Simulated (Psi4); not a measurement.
# UHF-D3(BJ)/heavy-aug-cc-pVTZ run of CH3B (SMILES B[CH])

Aim: the vertical electron affinity of CH3B at UHF-D3(BJ)/heavy-aug-cc-pVTZ, from 2 runs. 

The results are computed with Psi4 1.11.

10 further runs of the same task are left out: 7 that didn't finish, 3 set aside as unsound or not needed.

**1. The structure to begin with**

CH3B: 5 atoms, total charge 0, spin state triplet. As SMILES, `B[CH]`. Geometry: relaxed at GFN2-xTB.

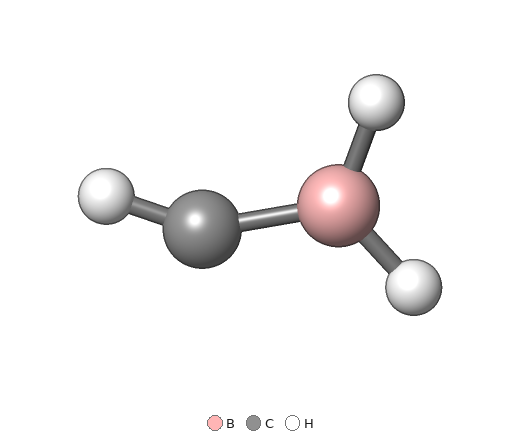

Viewed from a chosen angle; boron pink, carbon grey, hydrogen white.

**2. The charge distribution at UHF-D3(BJ)/heavy-aug-cc-pVTZ**

calc.py reads:

```python
import psi4

psi4.set_memory('1600 MB')
psi4.set_num_threads(1)
psi4.set_output_file('ch3b.out', False)

molecule = psi4.geometry("""
0 3
B     -0.66603397    -0.75853607    -0.13485086
C      0.95911160     1.47313600    -0.26828442
H     -0.58307500    -2.11318624     1.63805240
H     -2.08742927    -1.27129435    -1.76003422
H      2.37742664     2.66989956     0.52511710
units bohr
symmetry c1
no_reorient
no_com
""")

psi4.set_options({
    'basis': 'heavy-aug-cc-pVTZ',
    'reference': 'uhf',
    'scf_type': 'pk',
})

result, w = psi4.energy("hf-d3bj2b", molecule=molecule, return_wfn=True)
psi4.oeprop(w, "NO_OCCUPATIONS", "MAYER_INDICES", "MULLIKEN_CHARGES", "MBIS_CHARGES", title="HF-D3BJ2B")
print('E =', round(result, 9))
```

On the command line:

```
$ python calc.py
```

ch3b.out:

```text
Psi4 1.11 release

   => Loading Basis Set <=

    Name: HEAVY-AUG-CC-PVTZ
    Role: ORBITAL
    Keyword: BASIS

   => HF-D3(BJ): Empirical Dispersion <=

        s6 =       1.000000
        s8 =       0.917100
        a1 =       0.338500
        a2 =       2.883000

         ---------------------------------------------------------
                                   SCF
                              UHF Reference
                        1 Threads,   1525 MiB Core
         ---------------------------------------------------------

  ==> Geometry <==

    Molecular point group: c1
    Full point group: C1

    Geometry (in Bohr), charge = 0, multiplicity = 3:

       Center              X                  Y                   Z               Mass
    ------------   -----------------  -----------------  -----------------  -----------------
         B           -0.666033970000    -0.758536070000    -0.134850860000    11.009305360000
         C            0.959111600000     1.473136000000    -0.268284420000    12.000000000000
         H           -0.583075000000    -2.113186240000     1.638052400000     1.007825032230
         H           -2.087429270000    -1.271294350000    -1.760034220000     1.007825032230
         H            2.377426640000     2.669899560000     0.525117100000     1.007825032230

  Running in c1 symmetry.

  Rotational constants: A =      6.74620  B =      0.85648  C =      0.76000 [cm^-1]
  Rotational constants: A = 202245.90517  B =  25676.74359  C =  22784.11739 [MHz]
  Nuclear repulsion =   22.748848452436320

  Charge       = 0
  Multiplicity = 3
  Electrons    = 14
  Nalpha       = 8
  Nbeta        = 6

  ==> Algorithm <==

  SCF Algorithm Type is PK.
  DIIS enabled.
  MOM disabled.
  Fractional occupation disabled.
  Guess Type is SAD.
  Energy threshold   = 1.00e-06
  Density threshold  = 1.00e-06
  Integral threshold = 1.00e-12

  ==> Primary Basis <==

  Basis Set: HEAVY-AUG-CC-PVTZ
    Blend: HEAVY-AUG-CC-PVTZ
    Number of shells: 46
    Number of basis functions: 134
    Number of Cartesian functions: 155
    Spherical Harmonics?: true
    Max angular momentum: 3

  ==> Integral Setup <==

  Using in-core PK algorithm.
   Calculation information:
      Number of atoms:                   5
      Number of AO shells:              46
      Number of primitives:             84
      Number of atomic orbitals:       155
      Number of basis functions:       134

      Integral cutoff                 1.00e-12
      Number of threads:                 1

  Performing in-core PK
  Using 81821070 doubles for integral storage.
  We computed 582697 shell quartets total.
  Whereas there are 584821 unique shell quartets.

  ==> DiskJK: Disk-Based J/K Matrices <==

    J tasked:                  Yes
    K tasked:                  Yes
    wK tasked:                  No
    Memory [MiB]:             1144
    Schwarz Cutoff:          1E-12

  Minimum eigenvalue in the overlap matrix is 2.4113783460E-04.
  Reciprocal condition number of the overlap matrix is 3.3841897088E-05.
    Using symmetric orthogonalization.

  ==> Pre-Iterations <==

  SCF Guess: Superposition of Atomic Densities via on-the-fly atomic UHF (no occupation information).

   -------------------------
    Irrep   Nso     Nmo
   -------------------------
     A        134     134
   -------------------------
    Total     134     134
   -------------------------

  ==> Iterations <==

                        Total Energy        Delta E     RMS |[F,P]|

   @UHF iter SAD:   -63.16068295035306   -6.31607e+01   0.00000e+00
   @UHF iter   1:   -64.16789282587212   -1.00721e+00   1.72364e-03 ADIIS/DIIS
   @UHF iter   2:   -64.21638655223839   -4.84937e-02   6.13208e-04 ADIIS/DIIS
   @UHF iter   3:   -64.22562068469023   -9.23413e-03   2.98598e-04 ADIIS/DIIS
   @UHF iter   4:   -64.22931954316262   -3.69886e-03   1.13070e-04 ADIIS/DIIS
   @UHF iter   5:   -64.22991390544436   -5.94362e-04   4.75579e-05 DIIS
   @UHF iter   6:   -64.23001406427267   -1.00159e-04   1.34874e-05 DIIS
   @UHF iter   7:   -64.23002231199537   -8.24772e-06   4.04964e-06 DIIS
   @UHF iter   8:   -64.23002281179896   -4.99804e-07   1.47645e-06 DIIS
   @UHF iter   9:   -64.23002288611815   -7.43192e-08   4.45567e-07 DIIS
  Energy and wave function converged.

  ==> Post-Iterations <==

   @Spin Contamination Metric:   1.712399907E-02
   @S^2 Expected:                2.000000000E+00
   @S^2 Observed:                2.017123999E+00
   @S   Expected:                1.000000000E+00
   @S   Observed:                1.000000000E+00

    Orbital Energies [Eh]
    ---------------------

    Alpha Occupied:

       1A    -11.262682     2A     -7.595567     3A     -0.972616
       4A     -0.702082     5A     -0.565621     6A     -0.533675
       7A     -0.430501     8A     -0.389344

    Alpha Virtual:

       9A      0.038818    10A      0.045412    11A      0.050226
      12A      0.053546    13A      0.102965    14A      0.106642
      15A      0.109672    16A      0.125314    17A      0.155239
      18A      0.158417    19A      0.182764    20A      0.208181
      21A      0.219504    22A      0.252429    23A      0.255293
      24A      0.295442    25A      0.311260    26A      0.330135
      27A      0.336961    28A      0.348124    29A      0.349448
      30A      0.368557    31A      0.399379    32A      0.438113
      33A      0.456276    34A      0.491027    35A      0.591269
      36A      0.615295    37A      0.624635    38A      0.637547
      39A      0.644327    40A      0.657579    41A      0.682303
      42A      0.704252    43A      0.707001    44A      0.727063
      45A      0.731903    46A      0.744522    47A      0.758589
      48A      0.796509    49A      0.895149    50A      0.897276
      51A      0.933508    52A      1.056483    53A      1.083059
      54A      1.121020    55A      1.143084    56A      1.147928
      57A      1.175367    58A      1.202694    59A      1.280855
      60A      1.334999    61A      1.401167    62A      1.403188
      63A      1.431998    64A      1.459248    65A      1.470387
      66A      1.475454    67A      1.499927    68A      1.503871
      69A      1.582972    70A      1.651478    71A      1.670149
      72A      1.697758    73A      1.779012    74A      1.863412
      75A      1.873977    76A      1.910736    77A      2.027399
      78A      2.160314    79A      2.257170    80A      2.271750
      81A      2.309721    82A      2.349598    83A      2.367210
      84A      2.421192    85A      2.452384    86A      2.517748
      87A      2.552305    88A      2.697204    89A      2.870617
      90A      2.878758    91A      3.073199    92A      3.082659
      93A      3.203032    94A      3.343632    95A      3.398381
      96A      3.449667    97A      3.462819    98A      3.502084
      99A      3.537445   100A      3.542340   101A      3.623487
     102A      3.648044   103A      3.673277   104A      3.769047
     105A      3.789474   106A      3.805704   107A      3.851527
     108A      3.903008   109A      4.050817   110A      4.065232
     111A      4.188715   112A      4.233921   113A      4.265596
     114A      4.331036   115A      4.424197   116A      4.463083
     117A      4.524776   118A      4.572734   119A      4.687771
     120A      4.756427   121A      4.770489   122A      4.833282
     123A      4.897314   124A      4.960647   125A      5.076710
     126A      5.321771   127A      5.422247   128A      5.426995
     129A      5.527011   130A      5.596313   131A      5.957608
     132A      6.334930   133A     11.303179   134A     12.717345

    Beta Occupied:

       1A    -11.223152     2A     -7.596775     3A     -0.812945
       4A     -0.672680     5A     -0.531642     6A     -0.490464

    Beta Virtual:

       7A      0.015226     8A      0.040146     9A      0.049769
      10A      0.053681    11A      0.063553    12A      0.081229
      13A      0.104789    14A      0.117270    15A      0.147830
      16A      0.161515    17A      0.168482    18A      0.186210
      19A      0.188427    20A      0.215899    21A      0.224259
      22A      0.268229    23A      0.284848    24A      0.311248
      25A      0.324217    26A      0.339103    27A      0.360677
      28A      0.367415    29A      0.370632    30A      0.387618
      31A      0.415296    32A      0.466846    33A      0.476645
      34A      0.504969    35A      0.613596    36A      0.633955
      37A      0.647190    38A      0.651705    39A      0.655947
      40A      0.696211    41A      0.707890    42A      0.720477
      43A      0.727746    44A      0.745706    45A      0.750506
      46A      0.766627    47A      0.772525    48A      0.813127
      49A      0.928568    50A      0.932160    51A      0.958311
      52A      1.105652    53A      1.116425    54A      1.151189
      55A      1.177566    56A      1.183127    57A      1.198394
      58A      1.233399    59A      1.304376    60A      1.351347
      61A      1.428653    62A      1.431610    63A      1.448706
      64A      1.466288    65A      1.491806    66A      1.499381
      67A      1.514895    68A      1.535275    69A      1.600865
      70A      1.665162    71A      1.689445    72A      1.710004
      73A      1.802791    74A      1.883135    75A      1.886348
      76A      1.915062    77A      2.049145    78A      2.168192
      79A      2.265910    80A      2.280475    81A      2.316753
      82A      2.358091    83A      2.386284    84A      2.445913
      85A      2.467060    86A      2.547661    87A      2.574451
      88A      2.730674    89A      2.883228    90A      2.885870
      91A      3.095916    92A      3.127803    93A      3.234988
      94A      3.402897    95A      3.438046    96A      3.486179
      97A      3.523757    98A      3.561017    99A      3.594023
     100A      3.595374   101A      3.663500   102A      3.679338
     103A      3.699249   104A      3.805706   105A      3.818356
     106A      3.832592   107A      3.867244   108A      3.913133
     109A      4.059988   110A      4.075785   111A      4.205032
     112A      4.243415   113A      4.285047   114A      4.339705
     115A      4.435907   116A      4.469795   117A      4.529503
     118A      4.576582   119A      4.696721   120A      4.763648
     121A      4.774235   122A      4.838622   123A      4.903512
     124A      4.968513   125A      5.080559   126A      5.326845
     127A      5.428807   128A      5.444301   129A      5.542043
     130A      5.603893   131A      5.967509   132A      6.344154
     133A     11.319908   134A     12.729727

    Final Occupation by Irrep:
              A
    DOCC [     6 ]
    SOCC [     2 ]
    NA   [     8 ]
    NB   [     6 ]

  @UHF Final Energy:   -64.23002288611815

   => Energetics <=

    Nuclear Repulsion Energy =             22.7488484524363201
    One-Electron Energy =                -130.1428914172462896
    Two-Electron Energy =                  43.1816022519311815
    Total Energy =                        -64.2300228861181495

  UHF NO Occupations:
  HONO-2 :    6  A 1.9933135
  HONO-1 :    7  A 1.0000000
  HONO-0 :    8  A 1.0000000
  LUNO+0 :    9  A 0.0066865
  LUNO+1 :   10  A 0.0010919
  LUNO+2 :   11  A 0.0007152
  LUNO+3 :   12  A 0.0000894

Computation Completed

Properties will be evaluated at   0.000000,   0.000000,   0.000000 [a0]

Properties computed using the SCF density matrix

 Multipole Moments:

 ------------------------------------------------------------------------------------
     Multipole            Electronic (a.u.)      Nuclear  (a.u.)        Total (a.u.)
 ------------------------------------------------------------------------------------

 L = 1.  Multiply by 2.5417464519 to convert [e a0] to [Debye]
 Dipole X            :         -1.8787555            2.1314221            0.2526667
 Dipole Y            :         -4.1110864            4.3315546            0.2204682
 Dipole Z            :          2.0130387           -1.8808255            0.1322132
 Magnitude           :                                                    0.3604539

 ------------------------------------------------------------------------------------

	total time  =          5 seconds =       0.08 minutes

Properties will be evaluated at   0.000000,   0.000000,   0.000000 [a0]

Properties computed using the HF-D3BJ2B density matrix

  Mulliken Charges: (a.u.)
   Center  Symbol    Alpha    Beta     Spin     Total
       1     B     2.58391  2.51602  0.06788 -0.09993
       2     C     4.08972  2.21013  1.87959 -0.29985
       3     H     0.50536  0.43954  0.06583  0.05510
       4     H     0.48771  0.45300  0.03470  0.05929
       5     H     0.33330  0.38130 -0.04800  0.28539

   Total alpha =  8.00000, Total beta =  6.00000, Total charge = -0.00000

  ==> Computing MBIS Charges <==

  Electron Count from Grid (Expected Number): 14.00000 (14.00000)
  Difference: -0.00000

  MBIS Charges: (a.u.)
   Center  Symbol  Z      Pop.       Charge
      1       B    5    4.357318    0.642682
      2       C    6    6.409203   -0.409203
      3       H    1    1.218045   -0.218045
      4       H    1    1.209283   -0.209283
      5       H    1    0.806150    0.193850

  MBIS Dipoles: [e a0]
   Center  Symbol  Z        X           Y           Z
      1       B    5   -0.007611   -0.008127   -0.002359
      2       C    6    0.075903    0.123290   -0.029277
      3       H    1    0.009613   -0.066210    0.095509
      4       H    1   -0.073161   -0.022270   -0.088574
      5       H    1    0.043577    0.039702    0.020830

  MBIS Quadrupoles: [e a0^2]
   Center  Symbol  Z      XX        XY        XZ        YY        YZ        ZZ
      1       B    5   -3.1074   -0.2591   -0.1680   -3.2542    0.1374   -3.2347
      2       C    6   -5.0755   -0.2662   -0.0941   -5.1824    0.0276   -4.9943
      3       H    1   -0.9097   -0.0106   -0.0091   -0.9009   -0.0106   -0.8974
      4       H    1   -0.8717   -0.0022    0.0089   -0.8911    0.0152   -0.8800
      5       H    1   -0.4274    0.0059   -0.0008   -0.4271    0.0042   -0.4378

  MBIS Octupoles: [e a0^3]
   Center  Symbol  Z      XXX       XXY       XXZ       XYY       XYZ       XZZ       YYY       YYZ       YZZ       ZZZ
      1       B    5    0.0067    0.0008    0.0476   -0.0032    0.0185    0.0374   -0.0090   -0.0369    0.0589   -0.0078
      2       C    6    0.1194    0.0777   -0.0038    0.1522   -0.0437    0.0240    0.2541   -0.0366    0.0292    0.0710
      3       H    1    0.0270   -0.0053    0.0362   -0.0199    0.0147    0.0405   -0.0459    0.0334   -0.0110    0.0812
      4       H    1   -0.0373   -0.0254   -0.0242   -0.0324   -0.0054   -0.0264   -0.0088   -0.0359    0.0318   -0.0886
      5       H    1    0.0324    0.0129    0.0031    0.0137   -0.0013    0.0122    0.0374    0.0033    0.0085    0.0147

  MBIS Radial Moments:
   Center  Symbol  Z      [a0^2]      [a0^3]      [a0^4]
      1       B    5    9.596312   24.964005   78.952923
      2       C    6   15.252100   38.020235   114.323730
      3       H    1    2.708094    5.762961   14.747491
      4       H    1    2.642767    5.571111   14.119901
      5       H    1    1.292291    2.324675    5.019574

  MBIS Valence Widths: [a0]
   Center  Symbol  Z     Width
      1       B    5    0.548804
      2       C    6    0.521793
      3       H    1    0.433808
      4       H    1    0.430279
      5       H    1    0.369122

  MBIS Valence Charges: (a.u.)
   Center  Symbol  Z     Charge
      1       B    5   -2.672672
      2       C    6   -4.757860
      3       H    1   -1.218045
      4       H    1   -1.209283
      5       H    1   -0.806150

  Mayer Bond Indices:

  Total Bond Index:
  Irrep: 1 Size: 5 x 5

                 1                   2                   3                   4                   5

    1     0.00000000000000     1.13317216195809     0.97061533893121     0.97905406167976     0.01018779174999
    2     1.13317216195809     0.00000000000000    -0.00538482648860    -0.01475963086149     0.92076323619868
    3     0.97061533893121    -0.00538482648860     0.00000000000000    -0.01363593551439     0.00045174527375
    4     0.97905406167976    -0.01475963086149    -0.01363593551439     0.00000000000000     0.00184001425038
    5     0.01018779174999     0.92076323619868     0.00045174527375     0.00184001425038     0.00000000000000

  Alpha Contribution:
  Irrep: 1 Size: 5 x 5

                 1                   2                   3                   4                   5

    1     0.00000000000000     0.71271534681141     0.49442361505641     0.49432900523198     0.01384048740084
    2     0.71271534681141     0.00000000000000    -0.00878649368436    -0.01098754919082     0.45392651032702
    3     0.49442361505641    -0.00878649368436     0.00000000000000    -0.00731280924647     0.00006750271296
    4     0.49432900523198    -0.01098754919082    -0.00731280924647     0.00000000000000     0.00152288290261
    5     0.01384048740084     0.45392651032702     0.00006750271296     0.00152288290261     0.00000000000000

  Beta Contribution:
  Irrep: 1 Size: 5 x 5

                 1                   2                   3                   4                   5

    1     0.00000000000000     0.42045681514669     0.47619172387480     0.48472505644778    -0.00365269565085
    2     0.42045681514669     0.00000000000000     0.00340166719576    -0.00377208167067     0.46683672587166
    3     0.47619172387480     0.00340166719576     0.00000000000000    -0.00632312626792     0.00038424256079
    4     0.48472505644778    -0.00377208167067    -0.00632312626792     0.00000000000000     0.00031713134776
    5    -0.00365269565085     0.46683672587166     0.00038424256079     0.00031713134776     0.00000000000000

  Atomic Valences:

 #  #
 Irrep: 1
      1:    3.093029354319052
      2:    2.033790940806687
      3:    0.952046322201971
      4:    0.952498509554259
      5:    0.933242787472799

  Natural Orbital Occupations:

  Alpha Occupations:
  HONO-2 :    6  A    1.000
  HONO-1 :    7  A    1.000
  HONO-0 :    8  A    1.000
  LUNO+0 :    9  A    0.000
  LUNO+1 :   10  A    0.000
  LUNO+2 :   11  A    0.000
  LUNO+3 :   12  A    0.000

  Beta Occupations:
  HONO-2 :    4  A    1.000
  HONO-1 :    5  A    1.000
  HONO-0 :    6  A    1.000
  LUNO+0 :    7  A    0.000
  LUNO+1 :    8  A    0.000
  LUNO+2 :    9  A    0.000
  LUNO+3 :   10  A    0.000

  Total Occupations:
  HONO-2 :    4  A    2.000
  HONO-1 :    5  A    2.000
  HONO-0 :    6  A    2.000
  LUNO+0 :    7  A    1.000
  LUNO+1 :    8  A    1.000
  LUNO+2 :    9  A    0.000
  LUNO+3 :   10  A    0.000
```

Standard output:

```text
E = -64.230022886
```

Run time: 6.6 s. Hardware: 1 thread of AMD EPYC 9R45 (Zen 5), shared host; peak memory 0.83 GiB.

Atomic charges (e):

```csv
atom,MBIS,Mulliken
B1,+0.643,-0.100
C2,-0.409,-0.300
H3,-0.218,+0.055
H4,-0.209,+0.059
H5,+0.194,+0.285
```

(Part 1 of 2 ends here.)
